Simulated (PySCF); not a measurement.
# Run report: C₂H₆AlN, geometry relaxation

System: C₂H₆AlN, SMILES C#[C][AlH2-][NH3+].
Method: PBE0-D3(BJ)/def2-SVP geometry optimisation, gas phase (PySCF 2.14.0).

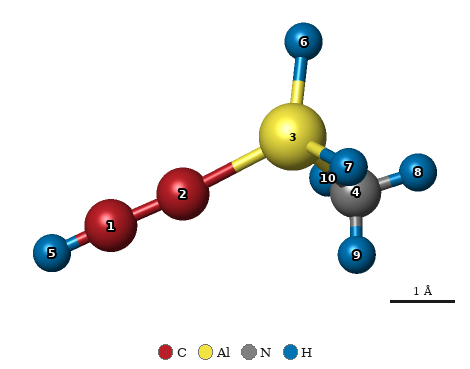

Fig. 1: The starting structure (ball-and-stick view, seen at a tilt; atoms are numbered from 1 in the order of the input). Sticks mark near contacts. Bond lengths as drawn: Al–C 1.98 Å, Al–H 1.55 to 1.57 Å, Al–N 2.02 Å, C–C 1.24 Å, C–H 1.03 Å and H–N 0.99 to 1.03 Å.

### Input file
```
{"job": {"xc": "PBE0", "basis": "def2-SVP", "d3": "d3bj", "grid": 1, "shake": 0.01, "kind": "geom"}, "charge": 0, "multiplicity": 1}
C      2.646060    -0.515770     0.154280
C      1.517580     0.009690     0.158180
Al    -0.179780     1.024870     0.222780
N     -1.371440    -0.529610    -0.280320
H      3.574690    -0.955250     0.124750
H     -0.804440     1.376830     1.615740
H     -0.522970     1.996660    -0.939040
H     -2.368760    -0.257260    -0.318590
H     -1.135610    -0.885190    -1.170070
H     -1.304890    -1.285910     0.411220
```

The first line tells a small driver script what to run in PySCF; the rest is the geometry in Å.

Hardware: 1 CPU thread, shared host.

Launch command:
```bash
OMP_NUM_THREADS=1 python <driver script> task.json out
```

### Output
```
step   0  E = -376.50983997  max force = 0.077372
step   1  E = -376.51564556  max force = 0.005297
step   2  E = -376.51595293  max force = 0.002637
step   3  E = -376.51609108  max force = 0.001719
step   4  E = -376.51614121  max force = 0.001041
step   5  E = -376.51616994  max force = 0.000389
step   6  E = -376.51618269  max force = 0.000398
optimisation converged
```

### Trajectory as extended XYZ (Å, eV, eV/Å), 7 frames, from step=0 to step=6
```
10
Properties=species:S:1:pos:R:3:forces:R:3 step=0 energy=-10245.35460
C     2.6461   -0.5158    0.1543   -3.9786   1.7806  -0.0193
C     1.5176    0.0097    0.1582    1.6945  -0.4659   0.0953
Al   -0.1798    1.0249    0.2228    0.5399  -0.5695   0.1110
N    -1.3714   -0.5296   -0.2803   -1.3356   0.4181   1.5983
H     3.5747   -0.9553    0.1247    2.0030  -0.9617  -0.0274
H    -0.8044    1.3768    1.6157   -0.0399   0.0849   0.5099
H    -0.5230    1.9967   -0.9390    0.0126   0.4253  -0.5619
H    -2.3688   -0.2573   -0.3186    0.5280  -0.0902   0.0246
H    -1.1356   -0.8852   -1.1701    0.4824  -0.7375  -1.4713
H    -1.3049   -1.2859    0.4112    0.0937   0.1157  -0.2592
10
Properties=species:S:1:pos:R:3:forces:R:3 step=1 energy=-10245.51257
C     2.5302   -0.5769    0.1002    0.2440   0.1701   0.0702
C     1.5333    0.1272    0.2019   -0.0860  -0.1321  -0.0970
Al   -0.1747    1.0812    0.2490    0.0415  -0.0635   0.0024
N    -1.3442   -0.5371   -0.2657   -0.0908   0.0112  -0.2447
H     3.4692   -1.1118    0.0372   -0.2724   0.0235  -0.0051
H    -0.7867    1.4269    1.6843    0.0272  -0.0165   0.0517
H    -0.5122    2.0749   -0.9562    0.0569   0.0071  -0.0482
H    -2.3375   -0.3029   -0.3078   -0.0068   0.0216   0.0227
H    -1.0886   -0.9182   -1.1841    0.0304   0.0620   0.2393
H    -1.2383   -1.2842    0.4203    0.0560  -0.0835   0.0087
10
Properties=species:S:1:pos:R:3:forces:R:3 step=2 energy=-10245.52094
C     2.5290   -0.5629    0.1028    0.1356   0.1232   0.0559
C     1.5264    0.1311    0.1957   -0.0847  -0.0970  -0.0935
Al   -0.1764    1.0775    0.2429   -0.0123   0.0314   0.0518
N    -1.3499   -0.5387   -0.2665   -0.0745   0.0144  -0.0135
H     3.4528   -1.1125    0.0430   -0.0562  -0.0490  -0.0118
H    -0.7632    1.4199    1.6921    0.0003  -0.0102   0.0068
H    -0.5013    2.0779   -0.9628    0.0269  -0.0160  -0.0216
H    -2.3441   -0.3061   -0.3042    0.0135  -0.0109   0.0051
H    -1.0882   -0.9163   -1.1793    0.0323   0.0144   0.0278
H    -1.2347   -1.2907    0.4153    0.0191  -0.0003  -0.0070
10
Properties=species:S:1:pos:R:3:forces:R:3 step=3 energy=-10245.52470
C     2.5338   -0.5513    0.0994   -0.0067   0.0873   0.0399
C     1.5215    0.1293    0.1856   -0.0322  -0.0789  -0.0493
Al   -0.1783    1.0762    0.2463   -0.0274   0.0610   0.0312
N    -1.3542   -0.5365   -0.2632   -0.0200   0.0033   0.0884
H     3.4432   -1.1194    0.0394    0.0578  -0.0548  -0.0127
H    -0.7636    1.4175    1.6976    0.0115  -0.0058  -0.0106
H    -0.4902    2.0726   -0.9670    0.0051  -0.0091  -0.0008
H    -2.3490   -0.3091   -0.3035    0.0035  -0.0205  -0.0098
H    -1.0797   -0.9097   -1.1717    0.0162  -0.0074  -0.0737
H    -1.2328   -1.2904    0.4161   -0.0078   0.0247  -0.0027
10
Properties=species:S:1:pos:R:3:forces:R:3 step=4 energy=-10245.52606
C     2.5393   -0.5455    0.0987   -0.0131   0.0232   0.0214
C     1.5184    0.1230    0.1775   -0.0260  -0.0471  -0.0297
Al   -0.1799    1.0753    0.2462    0.0044   0.0433   0.0175
N    -1.3604   -0.5349   -0.2609    0.0143   0.0010   0.0535
H     3.4460   -1.1197    0.0404    0.0408  -0.0127  -0.0059
H    -0.7533    1.4160    1.7016    0.0028   0.0015  -0.0083
H    -0.4867    2.0706   -0.9692   -0.0061  -0.0047   0.0060
H    -2.3559   -0.3122   -0.3014   -0.0060  -0.0138  -0.0118
H    -1.0817   -0.9040   -1.1706   -0.0024  -0.0039  -0.0448
H    -1.2350   -1.2892    0.4167   -0.0087   0.0131   0.0021
10
Properties=species:S:1:pos:R:3:forces:R:3 step=5 energy=-10245.52684
C     2.5436   -0.5446    0.0966   -0.0049  -0.0147   0.0065
C     1.5144    0.1120    0.1687   -0.0133  -0.0183  -0.0097
Al   -0.1795    1.0745    0.2469    0.0200   0.0114  -0.0010
N    -1.3658   -0.5327   -0.2580    0.0152   0.0003   0.0041
H     3.4538   -1.1156    0.0403    0.0082   0.0171  -0.0008
H    -0.7434    1.4168    1.7046    0.0005   0.0056  -0.0010
H    -0.4853    2.0683   -0.9694   -0.0086   0.0037   0.0060
H    -2.3621   -0.3136   -0.2992   -0.0048  -0.0036  -0.0046
H    -1.0865   -0.8986   -1.1699   -0.0083  -0.0005  -0.0003
H    -1.2388   -1.2874    0.4185   -0.0039  -0.0009   0.0009
10
Properties=species:S:1:pos:R:3:forces:R:3 step=6 energy=-10245.52719
C     2.5467   -0.5466    0.0942    0.0020  -0.0183  -0.0008
C     1.5116    0.1014    0.1615   -0.0039  -0.0019  -0.0018
Al   -0.1776    1.0729    0.2462    0.0205  -0.0092  -0.0064
N    -1.3709   -0.5309   -0.2557    0.0050   0.0023  -0.0188
H     3.4631   -1.1086    0.0402   -0.0092   0.0195   0.0008
H    -0.7319    1.4180    1.7065   -0.0020   0.0054   0.0020
H    -0.4852    2.0678   -0.9684   -0.0063   0.0053   0.0036
H    -2.3674   -0.3125   -0.2958   -0.0015   0.0035   0.0021
H    -1.0942   -0.8958   -1.1693   -0.0052   0.0000   0.0184
H    -1.2435   -1.2866    0.4196    0.0006  -0.0067   0.0007
```

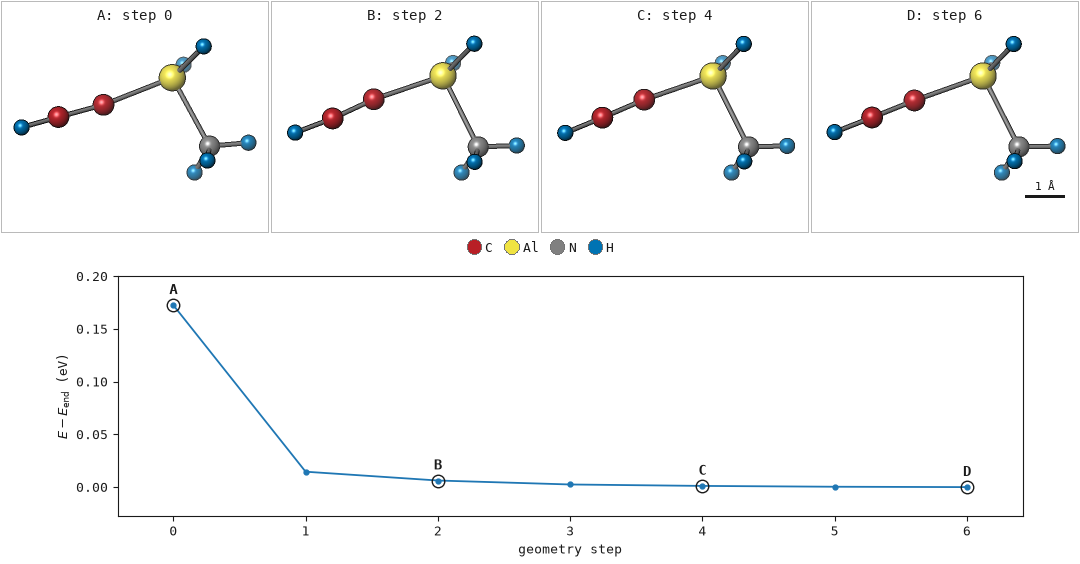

Fig. 2: Frames of the relaxation (ball-and-stick view, seen at a tilt) above the curves, on which the letters mark them (steps are counted from 0).

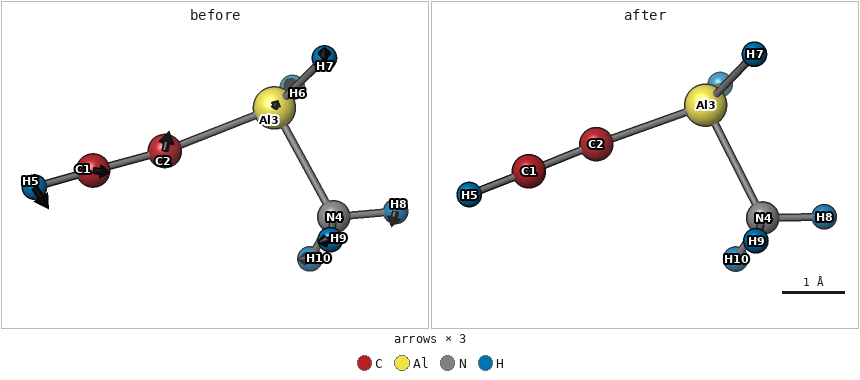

Fig. 3: Before (left) and after (right) the relaxation, at one scale (ball-and-stick view, seen at a tilt). The black arrows give the displacements, magnified 3 times. The atom that moves furthest after the best rigid fit is H5 (0.15 Å). Largest moves by element: H 0.15 Å, C 0.12 Å, Al 0.05 Å, N 0.03 Å. Among the contacts that change: C1–H5 1.028 → 1.076 Å, Al3–H7 1.553 → 1.600 Å, Al3–N4 2.022 → 2.061 Å, N4–H9 0.987 → 1.022 Å. Among the angles that change: C1–C2–Al3 173.8° → 177.8°, H6–Al3–H7 115.9° → 119.5°, C2–Al3–H7 119.1° → 116.3°. After 6 geometry steps the energy has fallen by 0.173 eV. The largest force component goes from 4 to 0.021 eV/Å. (Atoms are counted from 1 in the order of the input.)

### Summary

```json
{"quantity": "outcome", "value": "converged"}
{"quantity": "total energy", "value": "−376.516183 hartree"}
{"quantity": "dipole moment", "value": "5.64 D"}
{"quantity": "point group", "value": "Cs"}
{"quantity": "wall time", "value": "13 s"}
{"quantity": "peak memory", "value": "0.38 GiB"}
```

Hardware used: one thread of Arm Neoverse V2. The machine was shared with other jobs.
